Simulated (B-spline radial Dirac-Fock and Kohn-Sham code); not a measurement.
Seaborgium (Z = 106). Level of theory: a Dirac–Hartree–Slater potential of the neutral atom, no hole, surface-current nucleus; calculated with a B-spline radial code.

A figure with this caption is to be made: «Internal conversion coefficients by shell for electric multipoles at a transition energy of 243 keV (K and L shells).» What will it show?

The shells shown sum to 0.0785 (E1), 0.792 (E2), 7.24 (E3), 47.3 (E4), 264 (E5). The largest bar is K for E1, L2 for E2, L2 for E3, L2 for E4, L2 for E5.

The computed plot:

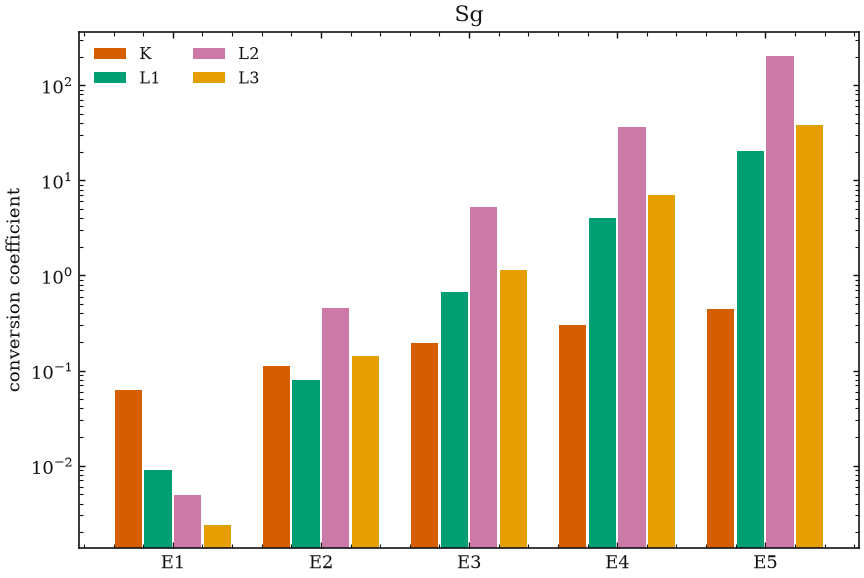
